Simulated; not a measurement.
## Molecular dynamics, with input and output: MoClF5 (part 2 of 2)

Continued. System: MoClF5. Method: RKS B3LYP/def2-SVP. One setting was made poor on purpose. It belongs to a series of runs on one base structure; here: dynamics from the start.

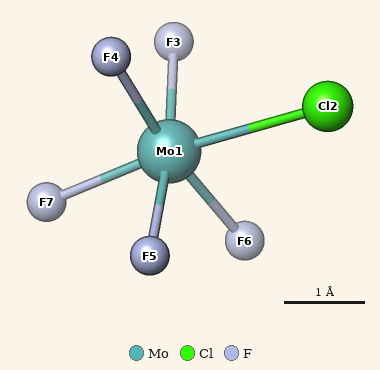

Fig. 1: The geometry at step 27 of the log (ball-and-stick view, seen at a tilt; atoms are numbered from 1 in the order of the input).

### Trajectory as extended XYZ, continued
```
7
Properties=species:S:1:pos:R:3:forces:R:3 step=14 time_fs=168.0 energy=-27954.18693 temperature=451.4
Mo   -0.0806   -0.2244   -0.1699   -1.3844   2.0215  -0.9477
Cl   -0.1563    0.0436    2.1281    0.2008  -0.4046  -0.7538
F     1.7268    0.2209   -0.2841   -0.9715  -0.5037   0.4381
F    -0.5436    1.5650   -0.2906    0.5794  -0.1555   0.2589
F    -1.9681   -0.3636   -0.3265    1.6622  -0.6840   0.2546
F     0.1311   -2.0439   -0.1785   -0.0509   0.3428   0.0658
F    -0.0130   -0.0852   -2.0283   -0.0355  -0.6165   0.6842
7
Properties=species:S:1:pos:R:3:forces:R:3 step=16 time_fs=192.0 energy=-27954.10389 temperature=594.8
Mo   -0.1085   -0.1304   -0.1952    0.2812  -1.6777  -0.3458
Cl   -0.1251   -0.0231    2.0423   -0.0641   0.1115   0.6450
F     1.6037    0.4316   -0.2218    1.3381  -0.1468   0.0108
F    -0.6049    1.5884   -0.3783   -0.3497   1.5002   0.4996
F    -1.8477   -0.4323   -0.4049   -2.2307  -0.3831   0.0247
F    -0.0201   -2.0156   -0.0892    0.6018   1.3411  -0.3599
F    -0.0152   -0.0493   -2.0274    0.4234  -0.7452  -0.4743
7
Properties=species:S:1:pos:R:3:forces:R:3 step=17 time_fs=204.0 energy=-27954.20969 temperature=563.4
Mo   -0.1077   -0.1023   -0.2236   -0.9607  -0.5293  -1.1846
Cl   -0.0958   -0.1128    2.0293   -0.2168   0.2902   0.3145
F     1.6436    0.4727   -0.1940   -0.2084  -0.5176  -0.2325
F    -0.6412    1.6663   -0.3352    0.0561  -0.6175   0.3682
F    -1.8823   -0.5126   -0.5426    0.1483   0.5177   0.4280
F    -0.0175   -1.9724   -0.0648    0.7207   1.1611  -0.5134
F     0.0295   -0.1074   -2.0886    0.4608  -0.3046   0.8198
7
Properties=species:S:1:pos:R:3:forces:R:3 step=19 time_fs=228.0 energy=-27954.36544 temperature=478.5
Mo   -0.1480   -0.0725   -0.2799    0.2688   0.3428   0.1750
Cl   -0.0913   -0.2265    2.0694   -0.1941   0.1809  -0.9516
F     1.6022    0.4992   -0.3092   -0.2636  -0.1794   0.1381
F    -0.7000    1.6778   -0.1129    0.0662  -0.4542  -0.1319
F    -1.8933   -0.5040   -0.6470    0.0886   0.1795   0.2907
F     0.2018   -1.8609   -0.2044    0.2033  -0.1595  -0.1494
F     0.1013   -0.1136   -2.1246   -0.1692   0.0899   0.6291
7
Properties=species:S:1:pos:R:3:forces:R:3 step=20 time_fs=240.0 energy=-27954.19196 temperature=335.8
Mo   -0.1794   -0.0836   -0.2918    0.2115   0.9524   0.3060
Cl   -0.0968   -0.2686    2.0585   -0.1612  -0.0264  -0.9467
F     1.5077    0.4757   -0.3670    1.9005   0.7915   0.5109
F    -0.7301    1.6557   -0.0245    0.0838  -0.2013  -0.2749
F    -1.8919   -0.4727   -0.6387   -1.2655  -0.3745  -0.2382
F     0.2956   -1.8161   -0.3152    0.1204  -1.2423   0.1583
F     0.1518   -0.0905   -2.1378   -0.8895   0.1006   0.4845
7
Properties=species:S:1:pos:R:3:forces:R:3 step=21 time_fs=252.0 energy=-27954.18377 temperature=299.4
Mo   -0.2002   -0.0965   -0.2995    2.6457   1.0123  -0.8579
Cl   -0.1121   -0.3068    1.9943   -0.0436  -0.2269  -0.4223
F     1.5723    0.5204   -0.4052   -0.9544  -0.0764   0.8079
F    -0.7444    1.6170    0.0286    0.0939   0.2945  -0.3487
F    -1.9480   -0.4369   -0.6212   -0.3768  -0.4288  -0.1615
F     0.3720   -1.8160   -0.3900   -0.2196  -0.7180   0.3080
F     0.1618   -0.0858   -2.1458   -1.1451   0.1434   0.6745
7
Properties=species:S:1:pos:R:3:forces:R:3 step=23 time_fs=276.0 energy=-27954.26408 temperature=296.4
Mo   -0.1526   -0.0846   -0.3545   -0.0796  -0.2628   0.0832
Cl   -0.1408   -0.3172    1.8948    0.1372  -0.7998   0.4571
F     1.5322    0.5969   -0.3968    0.5392   0.1064   0.0588
F    -0.6669    1.6133    0.0983   -0.1935   0.4717  -0.7676
F    -1.9392   -0.4264   -0.5938    0.1437  -0.1313  -0.0265
F     0.4083   -1.8366   -0.5247   -0.2116   0.1713   0.5965
F     0.0206   -0.1030   -2.1784   -0.3354   0.4444  -0.4014
7
Properties=species:S:1:pos:R:3:forces:R:3 step=24 time_fs=288.0 energy=-27954.15733 temperature=495.1
Mo   -0.1236   -0.0797   -0.3965   -0.8473   1.4013   0.4969
Cl   -0.1488   -0.3066    1.8760    0.0339  -0.7428   0.1750
F     1.5176    0.6308   -0.3559    1.6527   0.0404  -0.4511
F    -0.5542    1.6871    0.0842   -0.4481  -0.7069  -1.0731
F    -1.8845   -0.4382   -0.5902   -0.8157   0.0381   0.0266
F     0.3659   -1.8220   -0.5329    0.3204  -0.4856   0.3123
F    -0.0722   -0.0896   -2.2573    0.1039   0.4556   0.5134
7
Properties=species:S:1:pos:R:3:forces:R:3 step=26 time_fs=312.0 energy=-27954.11726 temperature=424.4
Mo   -0.0843   -0.0329   -0.4790    1.2396  -1.9269   2.6148
Cl   -0.2143   -0.2902    1.7834    0.0844  -0.4983   0.3773
F     1.6941    0.6094   -0.3745   -1.1250  -1.0216  -0.5080
F    -0.4474    1.6658   -0.0788   -0.8308   1.7298  -0.4405
F    -1.8905   -0.4157   -0.6094    0.3703   0.2569  -0.0111
F     0.3632   -1.8549   -0.5399    0.0191   1.1688  -0.0227
F    -0.1061   -0.0142   -2.2550    0.2424   0.2911  -2.0098
7
Properties=species:S:1:pos:R:3:forces:R:3 step=27 time_fs=324.0 energy=-27954.40942 temperature=456.1
Mo   -0.0487   -0.0384   -0.4992   -0.7091   0.1276   1.4283
Cl   -0.2384   -0.3130    1.7736    0.1463  -0.2046  -0.0084
F     1.7164    0.4764   -0.4238   -0.2025  -0.2211  -0.1982
F    -0.4762    1.7018   -0.1581   -0.0430   0.4187  -0.4537
F    -1.8590   -0.3804   -0.6722    0.3476   0.0310  -0.0120
F     0.3611   -1.8071   -0.5855    0.2441  -0.4028  -0.0981
F    -0.0516    0.0422   -2.3123    0.2164   0.2511  -0.6579
7
Properties=species:S:1:pos:R:3:forces:R:3 step=29 time_fs=348.0 energy=-27954.45707 temperature=309.5
Mo   -0.0301   -0.0265   -0.4782   -0.5795  -0.3020  -0.9670
Cl   -0.2228   -0.3405    1.7754    0.1492   0.1241  -0.2260
F     1.7715    0.2427   -0.4819    0.1923   0.4005   0.2998
F    -0.4827    1.7545   -0.3284    0.3981  -0.3032   0.0726
F    -1.8093   -0.4021   -0.7396    0.1293  -0.1151   0.0881
F     0.3610   -1.8100   -0.7300   -0.2569   0.1954   0.0996
F     0.0538    0.1993   -2.3281   -0.0325   0.0003   0.6328
7
Properties=species:S:1:pos:R:3:forces:R:3 step=30 time_fs=360.0 energy=-27954.33759 temperature=195.2
Mo   -0.0275   -0.0194   -0.4844   -1.0799  -1.4769   2.1140
Cl   -0.2229   -0.3243    1.7991    0.1871   0.1880  -0.4653
F     1.7738    0.1763   -0.4724    0.6669   0.3940   0.4979
F    -0.4343    1.7594   -0.3599    0.0651   0.1440   0.2274
F    -1.7993   -0.4832   -0.7315    0.2702   0.2806   0.0863
F     0.3189   -1.8066   -0.7767   -0.0730   0.0307   0.1834
F     0.1028    0.2334   -2.2271   -0.0365   0.4396  -2.6436
7
Properties=species:S:1:pos:R:3:forces:R:3 step=31 time_fs=372.0 energy=-27954.33408 temperature=336.2
Mo   -0.0375   -0.0430   -0.4736    0.7194   0.8717  -0.5128
Cl   -0.2375   -0.3081    1.8001    0.1506   0.1651  -0.5052
F     1.8095    0.1414   -0.4175   -0.7969   0.0121   0.3669
F    -0.4027    1.8058   -0.3367    0.1657  -1.5469   0.0144
F    -1.7547   -0.5891   -0.7588   -0.3985   0.6505   0.0338
F     0.2594   -1.8219   -0.7883    0.4739  -0.1386   0.1693
F     0.1695    0.2778   -2.2895   -0.3142  -0.0139   0.4336
7
Properties=species:S:1:pos:R:3:forces:R:3 step=33 time_fs=396.0 energy=-27954.29144 temperature=195.5
Mo   -0.0269   -0.0980   -0.4938   -0.3252  -2.3262   1.0915
Cl   -0.2538   -0.2815    1.7842    0.0140  -0.1719  -0.1557
F     1.7575    0.0465   -0.3334    1.2771   0.0330   0.3162
F    -0.3636    1.6400   -0.2896   -0.5746   1.9111   0.1957
F    -1.7375   -0.5976   -0.8313   -0.9735   0.4728  -0.0430
F     0.2142   -1.8948   -0.8168    0.5609  -0.1441   0.1559
F     0.2389    0.3208   -2.2199    0.0213   0.2252  -1.5606
7
Properties=species:S:1:pos:R:3:forces:R:3 step=34 time_fs=408.0 energy=-27954.42379 temperature=217.1
Mo   -0.0316   -0.1367   -0.5051    0.3255   1.4185   0.0517
Cl   -0.2418   -0.2987    1.7574   -0.0238  -0.1970  -0.1295
F     1.8028    0.0320   -0.2954   -0.5938  -0.0091  -0.0378
F    -0.4040    1.6918   -0.2615    0.1964  -1.1081  -0.2252
F    -1.8030   -0.5210   -0.8148    0.2687   0.2119  -0.0081
F     0.2483   -1.9226   -0.7927    0.0459   0.0294  -0.0167
F     0.2604    0.3577   -2.2647   -0.2189  -0.3456   0.3655
7
Properties=species:S:1:pos:R:3:forces:R:3 step=36 time_fs=432.0 energy=-27954.18904 temperature=232.8
Mo   -0.0265   -0.1718   -0.4717   -0.7196  -0.6116  -0.8081
Cl   -0.2102   -0.3648    1.7202   -0.3545  -0.3660   1.5148
F     1.7416    0.1159   -0.2198    1.0791   0.2395  -0.1944
F    -0.4476    1.5282   -0.2610   -0.2971   3.0091   0.5355
F    -1.8296   -0.3489   -0.8138    0.0239  -0.7213  -0.0080
F     0.2722   -1.9389   -0.6665   -0.0391  -1.1380  -0.4534
F     0.2089    0.3115   -2.2233    0.3072  -0.4117  -0.5864
7
Properties=species:S:1:pos:R:3:forces:R:3 step=37 time_fs=444.0 energy=-27954.31439 temperature=493.8
Mo   -0.0221   -0.2022   -0.4235   -0.1323   1.8886  -1.8040
Cl   -0.2359   -0.4007    1.7752   -0.1322  -0.2953   0.9546
F     1.7637    0.1744   -0.2056   -0.1140  -0.0947  -0.1991
F    -0.4733    1.5786   -0.2246    0.5111   0.0393   0.0854
F    -1.8212   -0.3421   -0.7316   -0.0916  -0.7367  -0.0980
F     0.2569   -1.9932   -0.6388   -0.0613  -0.0685  -0.2478
F     0.1930    0.2407   -2.2593    0.0202  -0.7328   1.3089
7
Properties=species:S:1:pos:R:3:forces:R:3 step=39 time_fs=468.0 energy=-27954.38045 temperature=505.5
Mo   -0.0260   -0.2022   -0.3709   -0.3053  -1.2571   1.5445
Cl   -0.2625   -0.4660    1.9071    0.3272   0.0666  -0.2736
F     1.7525    0.2251   -0.2381    0.1505  -0.3982   0.3359
F    -0.3947    1.5556   -0.2595   -0.4192   1.0886   0.1387
F    -1.8259   -0.5047   -0.5526   -0.1364   0.2524  -0.2747
F     0.1399   -2.0260   -0.5917    0.4447   0.3018   0.0054
F     0.2126    0.0210   -2.1366   -0.0616  -0.0541  -1.4763
7
Properties=species:S:1:pos:R:3:forces:R:3 step=40 time_fs=480.0 energy=-27954.20913 temperature=282.2
Mo   -0.0480   -0.2095   -0.3407    1.0885   1.6427  -0.4009
Cl   -0.2606   -0.4694    1.9441    0.4660   0.2220  -0.5383
F     1.7818    0.2043   -0.2920   -0.9586  -0.7496   0.6950
F    -0.3155    1.6364   -0.3023   -0.4132  -1.0429   0.0582
F    -1.8363   -0.5850   -0.4739   -0.1590   0.7708  -0.3902
F     0.1034   -1.9956   -0.5778    0.7450  -0.7040   0.0107
F     0.2783   -0.0551   -2.1721   -0.7687  -0.1390   0.5654
```

The run was set up as follows.

### The input
```yaml
crystal:
  periodic: [false, false, false]
  atoms:
    - { symbol: Mo, position_ang: [0.0, 0.0, 0.039295] }
    - { symbol: Cl, position_ang: [0.0, 0.0, 2.31624] }
    - { symbol: F, position_ang: [1.833158, 0.0, -0.003816] }
    - { symbol: F, position_ang: [0.0, 1.833158, -0.003816] }
    - { symbol: F, position_ang: [-1.833158, 0.0, -0.003816] }
    - { symbol: F, position_ang: [0.0, -1.833158, -0.003816] }
    - { symbol: F, position_ang: [0.0, 0.0, -1.800271] }
basis:
  gaussian: { orbitals: def2-SVP }
hamiltonian:
  xc: b3lyp
md:
  timestep: 12.0
  n_steps: 40
  ensemble: nvt_langevin
  temperature: 500.0
  initial_velocities: maxwell_boltzmann
  seed: 355618
  friction: 0.02
```

Launched with:
```bash
dft run input.yaml --threads 2 --pin off --max-ram 3072MiB --backend cpu --events-out ev --progress --plain --runs-dir out
```

### Results in brief

```tsv
quantity	value
outcome	finished
mean temperature over the second half	328 K
trajectory	40 steps, 480 fs
ensemble	nvt_langevin
temperature in the input	500.0 K
time step	12.0 fs
potential energy (last step)	−27954.2095 eV
mean-field energy (last step)	−27954.2095 eV
largest force (length of the vector) (last step)	2.011 eV/Å
hardware	2 threads of Intel Xeon @ 2.50GHz (Skylake/Cascade Lake), 32 GiB of memory available, shared host
wall time	3.4 min (CPU time 6.6 min)
peak memory	0.33 GiB
```

A deliberately poor setting: time step. The run takes a singlet; with an open-shell metal another spin state may lie lower. So short a trajectory is not equilibrated. The logged temperature at the start can lie below the typed one, since it is counted over all degrees of freedom. The mean temperature stays far from the 500 K of the thermostat over the second half: the run isn't equilibrated.
